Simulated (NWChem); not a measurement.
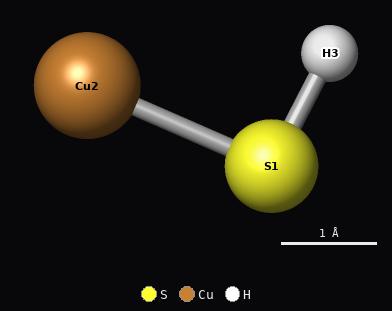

Fig. 1: The structure as given in the input (ball-and-stick view, seen on its broad side; atoms are numbered from 1 in the order of the input). Sticks mark near contacts. Bond lengths as drawn: Cu–S 2.12 Å and H–S 1.35 Å.

Single-point calculation, with input and output: CuHS

The run: single-point calculation of CuHS, SMILES [SH][Cu]. Method and program: PBE0/aug-pcseg-2, RKS (NWChem 7.3.0).

The run did not end well. The geometry comes from this level: PBE0-D4/def2-TZVP.

**The input**
```
start cuhs
memory total 2200 mb
charge 0

geometry noautosym nocenter noautoz
S     -0.511900     0.570500    -0.230300
Cu     1.309500     0.076500     0.729600
H     -0.808400    -0.711800    -0.512600
end

basis spherical bse
* library aug-pcseg-2
end

dft
xc pbe0
grid fine
convergence energy 1e-08
iterations 100
mulliken
print low
end

task dft energy
```

Run on 1 thread of Intel Xeon @ 2.90GHz (Ice Lake), 16 GiB of memory available, shared host.

Run as:
```bash
nwchem cuhs.nw > cuhs.out
```

**Output**
```
Northwest Computational Chemistry Package (NWChem) 7.3.0
             --------------------------------------------------------

           Job information
           ---------------

    nwchem branch   = 7.3.0
    use scalapack   = T
    input           = cuhs.nw
    prefix          = cuhs.
    data base       = ./cuhs.db
    status          = startup
    nproc           =        1

           Memory information
           ------------------

    heap     =     72089600 doubles =      550.0 Mbytes
    stack    =     72089597 doubles =      550.0 Mbytes
    global   =    144179200 doubles =     1100.0 Mbytes (distinct from heap & stack)
    total    =    288358397 doubles =     2200.0 Mbytes
    verify   = yes
    hardfail = no

           Directory information
           ---------------------

  0 permanent = .
  0 scratch   = .

                                NWChem Input Module
                                -------------------

 Scaling coordinates for geometry "geometry" by  1.889725989
 (inverse scale =  0.529177249)

                             Geometry "geometry" -> ""
                             -------------------------

 Output coordinates in angstroms (scale by  1.889725989 to convert to a.u.)

  No.       Tag          Charge          X              Y              Z
 ---- ---------------- ---------- -------------- -------------- --------------
    1 S                   16.0000    -0.51190000     0.57050000    -0.23030000
    2 Cu                  29.0000     1.30950000     0.07650000     0.72960000
    3 H                    1.0000    -0.80840000    -0.71180000    -0.51260000

      Atomic Mass
      -----------

      S                 31.972070
      Cu                62.929800
      H                  1.007825

 Effective nuclear repulsion energy (a.u.)     128.2088836527

            Nuclear Dipole moment (a.u.)
            ----------------------------
        X                 Y               Z
 ---------------- ---------------- ----------------
    54.7580230533    20.0966689708    32.0516424923

            XYZ format geometry
            -------------------
     3
 geometry
 S                    -0.51190000     0.57050000    -0.23030000
 Cu                    1.30950000     0.07650000     0.72960000
 H                    -0.80840000    -0.71180000    -0.51260000

 ==============================================================================
                                internuclear distances
 ------------------------------------------------------------------------------
       center one      |      center two      | atomic units |  angstroms
 ------------------------------------------------------------------------------
    2 Cu               |   1 S                |     4.00111  |     2.11730
    3 H                |   1 S                |     2.54370  |     1.34607
 ------------------------------------------------------------------------------
                         number of included internuclear distances:          2
 ==============================================================================

 ==============================================================================
                                 internuclear angles
 ------------------------------------------------------------------------------
        center 1       |       center 2       |       center 3       |  degrees
 ------------------------------------------------------------------------------
    2 Cu               |   1 S                |   3 H                |    93.57
 ------------------------------------------------------------------------------
                            number of included internuclear angles:          1
 ==============================================================================

 Summary of "ao basis" -> "" (spherical)
 ------------------------------------------------------------------------------
       Tag                 Description            Shells   Functions and Types
 ---------------- ------------------------------  ------  ---------------------
 *                        aug-pcseg-2                 on all atoms

                                 NWChem DFT Module
                                 -----------------

                      Basis "ao basis" -> "ao basis" (spherical)
                      -----
  [basis functions not shown]

 Summary of "ao basis" -> "ao basis" (spherical)
 ------------------------------------------------------------------------------
       Tag                 Description            Shells   Functions and Types
 ---------------- ------------------------------  ------  ---------------------
 S                        aug-pcseg-2               16       50   6s5p3d2f
 Cu                       aug-pcseg-2               21       81   7s5p4d3f2g
 H                        aug-pcseg-2                9       23   4s3p2d

  Caching 1-el integrals
   Time after variat. SCF:      4.3

     ---------------------------------------------
      Total Density - Mulliken Population Analysis
     ---------------------------------------------

    Atom       Charge   Shell Charges
 -----------   ------   -------------------------------------------------------
    1 S   16    16.47   2.01  0.40  1.58  0.98  0.85  0.03  5.92  0.84  2.57  1.22  0.01  0.00  0.03  0.01  0.00  0.00
    2 Cu  29    28.93   2.00  2.00  1.15  0.83  0.34  0.42  0.02  6.00  5.54  0.47  0.09  0.02  7.74  1.96  0.29  0.02  0.00  0.00  0.03  0.00  0.01
    3 H    1     0.60   0.31  0.36  0.00 -0.01  0.01  0.03 -0.08  0.00 -0.02
   Time prior to 1st pass:      4.3

           Memory utilization after 1st SCF pass:
           Heap Space remaining (MW):       37.12            37115568
          Stack Space remaining (MW):       72.09            72088708

   convergence    iter        energy       DeltaE   RMS-Dens  Diis-err    time
 ---------------- ----- ----------------- --------- --------- ---------  ------
 d= 0,ls=0.0,diis     1  -2038.8488792533 -2.17D+03  5.05D-02  2.83D+00    14.5
 d= 0,ls=0.5,diis     2  -2030.2640861539  8.58D+00  1.88D-02  1.55D+02    24.6
 d= 0,ls=0.5,diis     3  -2035.2255281650 -4.96D+00  1.34D-02  5.98D+01    34.7
 d= 0,ls=0.5,diis     4  -2037.2631957536 -2.04D+00  9.36D-03  2.33D+01    44.7
 d= 0,ls=0.5,diis     5  -2038.2781434827 -1.01D+00  5.99D-03  7.84D+00    54.8
 d= 0,ls=0.5,diis     6  -2038.7120433367 -4.34D-01  3.48D-03  2.45D+00    64.9
 d= 0,ls=0.5,diis     7  -2038.8514673444 -1.39D-01  2.42D-03  1.13D+00    75.0
 d= 0,ls=0.5,diis     8  -2038.9199360678 -6.85D-02  1.78D-03  6.08D-01    85.1
  Resetting Diis
 d= 0,ls=0.5,diis     9  -2038.9554895926 -3.56D-02  1.42D-03  3.81D-01    95.1
 d= 0,ls=0.5,diis    10  -2038.9773681416 -2.19D-02  2.16D-03  2.42D-01   105.3
 d= 0,ls=0.5,diis    11  -2038.9704359351  6.93D-03  1.07D-03  7.04D-01   115.4
 d= 0,ls=0.5,diis    12  -2038.9959485247 -2.55D-02  6.18D-04  1.21D-01   125.6
 d= 0,ls=0.5,diis    13  -2039.0032273716 -7.28D-03  4.92D-04  1.52D-02   135.8
 d= 0,ls=0.5,diis    14  -2039.0058067037 -2.58D-03  3.69D-04  1.71D-03   146.0
 d= 0,ls=0.5,diis    15  -2039.0069352319 -1.13D-03  2.81D-04  2.35D-03   156.0
 d= 0,ls=0.5,diis    16  -2039.0076156096 -6.80D-04  2.17D-04  1.91D-03   165.9
 d= 0,ls=0.5,diis    17  -2039.0080273923 -4.12D-04  1.72D-04  1.19D-03   176.0
 d= 0,ls=0.5,diis    18  -2039.0082782031 -2.51D-04  1.28D-04  5.25D-04   186.0
 d= 0,ls=0.5,diis    19  -2039.0084082446 -1.30D-04  9.53D-05  2.67D-04   196.0
 d= 0,ls=0.5,diis    20  -2039.0084777980 -6.96D-05  6.99D-05  1.29D-04   206.0
 d= 0,ls=0.5,diis    21  -2039.0085143220 -3.65D-05  4.97D-05  5.13D-05   216.0
 d= 0,ls=0.5,diis    22  -2039.0085321820 -1.79D-05  3.50D-05  2.51D-05   226.0
 d= 0,ls=0.5,diis    23  -2039.0085410558 -8.87D-06  2.45D-05  1.38D-05   236.0
 d= 0,ls=0.5,diis    24  -2039.0085455787 -4.52D-06  1.72D-05  7.06D-06   246.0
 d= 0,ls=0.5,diis    25  -2039.0085478827 -2.30D-06  1.21D-05  3.39D-06   256.0
 d= 0,ls=0.5,diis    26  -2039.0085490598 -1.18D-06  8.48D-06  1.62D-06   266.0
 d= 0,ls=0.5,diis    27  -2039.0085496514 -5.92D-07  6.07D-06  1.00D-06   276.0
 d= 0,ls=0.5,diis    28  -2039.0085499653 -3.14D-07  4.40D-06  5.79D-07   285.9
```

**What the run reported**

- outcome: stopped at the time limit
- wall time: 4.8 min
- peak memory: 0.14 GiB

**Diagnosis**

The run was cut off by its time limit, so the output is incomplete.
